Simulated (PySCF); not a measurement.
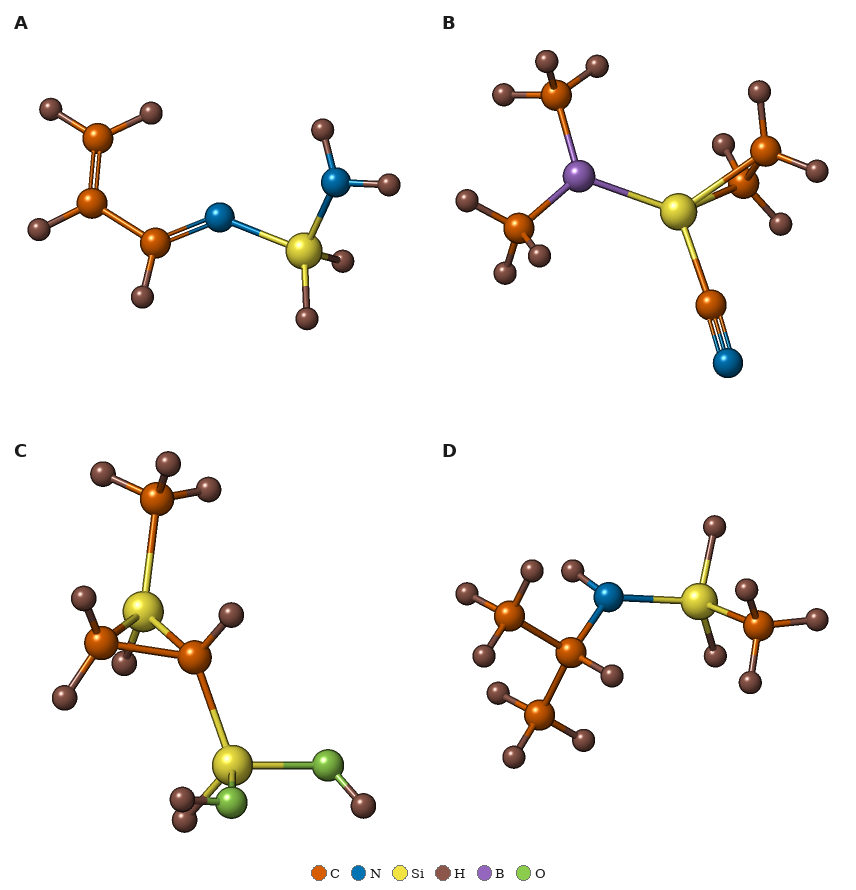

Figure drawn from computed geometries.

```xyz
19
charge 0, multiplicity 1
C     2.4178    1.0296    0.2045
Si    1.7441   -0.4804   -0.7239
N     0.0403   -0.3043   -0.8678
C    -0.8638    0.0309    0.2113
C    -1.2879   -1.2058    1.0078
C    -2.0875    0.7547   -0.3505
H     2.0565    1.9561   -0.2318
H     3.5026    1.0479    0.1654
H     2.1329    1.0236    1.2528
H     2.2116   -0.5239   -2.1122
H     2.2070   -1.6909   -0.0141
H    -0.4213   -0.8825   -1.5554
H    -0.3247    0.7110    0.8777
H    -1.9284   -0.9231    1.8395
H    -1.8343   -1.8953    0.3665
H    -0.4108   -1.7172    1.3970
H    -2.6575    0.0877   -0.9951
H    -1.7740    1.6155   -0.9357
H    -2.7323    1.0935    0.4564
```

Which panel shows the molecule in this file?

D. The file holds C4H13NSi, `C[SiH2]NC(C)C`.

Run times: 4 timed runs behind this (inputs of 14 to 19 atoms) took 54 s to 2.1 min of wall time each, on one thread of Arm Neoverse N1. The hosts were shared, so the times are rough.
